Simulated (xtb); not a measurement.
# C2H5GeNO (SMILES C=N[C](=O)[GeH3]): GFN0-xTB

What is the energy change on altering one bond length of C2H5GeNO at GFN0-xTB? 

The results are computed with xtb 6.7.1.

19 further runs of the same task are left out: 19 set aside as unsound or not needed.

## Step 1: The molecule

C2H5GeNO has 10 atoms, charge 0, and is taken as a singlet. SMILES: `C=N[C](=O)[GeH3]`. The shape comes from GFN2-xTB, which is rough for such elements, and wasn't checked as a minimum. This is one conformer, not always the lowest.

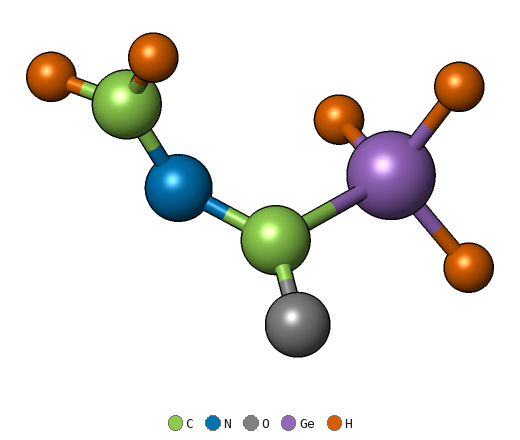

Viewed from a chosen angle; carbon green, nitrogen blue, oxygen grey, germanium purple, hydrogen orange.

## Step 2: Energy and forces at GFN0-xTB

File xtb.inp:

```
$chrg 0
$spin 0
$end
```

File coord:

```
$coord angs
    -1.2853600     1.0975400     1.1146400  C
    -1.0868300     0.5101800     0.0244300  N
    -0.6402600    -0.6479200    -0.4202400  C
    -1.2438600    -1.6095700    -0.8223200  O
     1.3626700    -0.5311600    -0.7261100  Ge
    -1.2439400     0.6021600     2.0817400  H
    -1.5115100     2.1550700     1.0985100  H
     1.7124900    -1.3957800    -1.8910600  H
     2.0898900    -1.0545500     0.4776500  H
     1.8467300     0.8740400    -0.9372300  H
$end
```

Run with:

```
xtb --input xtb.inp --grad --gfn0 -- coord > run.log
```

The program printed:

```text
* xtb version 6.7.1
[...]
[WARNING] Please study the warnings concerning your input carefully
-1- prog_main_parseArguments: The use of '--gfn0' is discouraged, please use '--gfn 0' next time
########################################################################
[...]
          :  # basis functions                  36          :
[...]
          :  # electrons                        28          :
[...]
 Zeroth order Hamiltonian       ...        0 min,  0.000 sec ( 11.370%)
[...]
         ::                     SUMMARY                     ::
         :::::::::::::::::::::::::::::::::::::::::::::::::::::
         :: total energy             -15.283097284386 Eh    ::
         :: gradient norm              0.028093556333 Eh/a0 ::
         :: HOMO-LUMO gap              2.960448219370 eV    ::
         ::.................................................::
         :: H0 energy                -15.266066824356 Eh    ::
         :: repulsion energy           0.178855124014 Eh    ::
         :: electrostat energy        -0.157917154665 Eh    ::
         :: -> Gsolv                   0.000000000000 Eh    ::
         ::    -> Gsasa                0.000000000000 Eh    ::
         ::    -> Gshift               0.000000000000 Eh    ::
         :: dispersion energy         -0.002534538011 Eh    ::
         :: short-range corr.         -0.035433891368 Eh    ::
         :: add. restraining           0.000000000000 Eh    ::
         :: total charge              -0.000000000000 e     ::
         :::::::::::::::::::::::::::::::::::::::::::::::::::::
[...]
        14        2.0000           -0.3897174             -10.6048 (HOMO)
        15                         -0.2809230              -7.6443 (LUMO)
[...]
     #   Z          covCN         q      C6AA      α(0)
     1   6 C        2.775     0.169    25.714     8.279
     2   7 N        1.866    -0.738    42.712     9.724
     3   6 C        2.653     0.529    19.402     7.183
     4   8 O        0.863    -0.500    23.716     6.535
     5  32 Ge       3.738     0.607   174.376    23.550
     6   1 H        0.925     0.086     1.920     2.167
     7   1 H        0.925     0.111     1.689     2.032
     8   1 H        0.939    -0.084     5.014     3.501
     9   1 H        0.938    -0.098     5.488     3.663
    10   1 H        0.938    -0.083     4.989     3.492
[...]
     #   Z sym  total        # sym  WBO       # sym  WBO       # sym  WBO
 ---------------------------------------------------------------------------
     1   6 C    3.938 --     2 N    1.824     7 H    0.972     6 H    0.959
     2   7 N    3.308 --     1 C    1.824     3 C    1.236     4 O    0.164
     3   6 C    3.860 --     4 O    1.687     2 N    1.236     5 Ge   0.802
     4   8 O    2.024 --     3 C    1.687     2 N    0.164     5 Ge   0.102
     5  32 Ge   3.772 --     9 H    0.908    10 H    0.907     8 H    0.905
                             3 C    0.802     4 O    0.102
     6   1 H    0.988 --     1 C    0.959
     7   1 H    1.002 --     1 C    0.972
     8   1 H    0.972 --     5 Ge   0.905
     9   1 H    0.972 --     5 Ge   0.908
    10   1 H    0.973 --     5 Ge   0.907
 ---------------------------------------------------------------------------
[...]
          | TOTAL ENERGY              -15.283097284386 Eh   |
          | GRADIENT NORM               0.028093556333 Eh/α |
          | HOMO-LUMO GAP               2.960448219370 eV   |
           -------------------------------------------------
[...]
```

Standard error:

```text
normal termination of xtb
```

Wall time 0.035 s (1 thread of Intel Xeon Platinum 8559C (Emerald Rapids), shared host).

## Step 3: The distorted shape, same level

File struc.xyz:

```xyz
10
C2H5GeNO
C     -1.64896400     1.35923100     0.51277000
N     -1.45043400     0.77187100    -0.57744000
C     -1.00386400    -0.38622900    -1.02211000
O     -1.60746400    -1.34787900    -1.42419000
Ge     0.99906600    -0.26946900    -1.32798000
H     -1.60754400     0.86385100     1.47987000
H     -1.87511400     2.41676100     0.49664000
H      1.34888600    -1.13408900    -2.49293000
H      2.08989000    -1.05455000     0.47765000
H      1.48312600     1.13573100    -1.53910000
```

Run with:

```
xtb --gfn 0 -u 0 --grad --json --parallel 1 -- struc.xyz > struc.out 2> xtb.err
```

The program printed, shortened:

```text
* xtb version 6.7.1
[...]
          :  # basis functions                  36          :
[...]
          :  # electrons                        28          :
[...]
 Zeroth order Hamiltonian       ...        0 min,  0.000 sec ( 11.139%)
[...]
         ::                     SUMMARY                     ::
         :::::::::::::::::::::::::::::::::::::::::::::::::::::
         :: total energy             -15.228658582815 Eh    ::
         :: gradient norm              0.051809919880 Eh/a0 ::
         :: HOMO-LUMO gap              2.375220293164 eV    ::
         ::.................................................::
         :: H0 energy                -15.208164491744 Eh    ::
         :: repulsion energy           0.169661268768 Eh    ::
         :: electrostat energy        -0.151962824530 Eh    ::
         :: -> Gsolv                   0.000000000000 Eh    ::
         ::    -> Gsasa                0.000000000000 Eh    ::
         ::    -> Gshift               0.000000000000 Eh    ::
         :: dispersion energy         -0.002758643940 Eh    ::
         :: short-range corr.         -0.035433891368 Eh    ::
         :: add. restraining           0.000000000000 Eh    ::
         :: total charge              -0.000000000000 e     ::
         :::::::::::::::::::::::::::::::::::::::::::::::::::::
[...]
        14        2.0000           -0.3929716             -10.6933 (HOMO)
        15                         -0.3056839              -8.3181 (LUMO)
[...]
          | TOTAL ENERGY              -15.228658582815 Eh   |
          | GRADIENT NORM               0.051809919880 Eh/α |
          | HOMO-LUMO GAP               2.375220293164 eV   |
           -------------------------------------------------
[...]
```

Standard error:

```text
normal termination of xtb
```

It took 0.035 s on 1 thread of Intel Xeon Platinum 8559C (Emerald Rapids), shared host.

## Step 4: Outcome

Level: GFN0-xTB.

```
                                                          quantity         value
                                         first shape: total energy  -15.28310 Eh
                                        first shape: dipole moment        4.29 D
                                          first shape: HOMO energy     -10.60 eV
                                          first shape: LUMO energy      -7.64 eV
                                        first shape: HOMO–LUMO gap       2.96 eV
                                    first shape: dispersion energy  -6.65 kJ/mol
                             first shape: largest force on an atom    0.911 eV/Å
                       first shape: mean polarisability (D4 model)    70.1 bohr³
                                     distorted shape: total energy  -15.22866 Eh
                                    distorted shape: dipole moment        5.20 D
                                      distorted shape: HOMO energy     -10.69 eV
                                      distorted shape: LUMO energy      -8.32 eV
                                    distorted shape: HOMO–LUMO gap       2.38 eV
                                distorted shape: dispersion energy  -7.24 kJ/mol
                         distorted shape: largest force on an atom    1.973 eV/Å
                   distorted shape: mean polarisability (D4 model)    77.4 bohr³
energy change with the Ge5–H9 bond stretched from 1.501 to 2.251 Å      1.481 eV
```

What this shows: With the Ge5–H9 bond stretched from 1.501 to 2.251 Å the energy rises by 1.48 eV (34 kcal/mol). The first shape isn't relaxed at this level, so the change isn't measured from a minimum. The largest force (first shape) is 0.91 eV/Å: the shape isn't a stationary point for this species at this level.
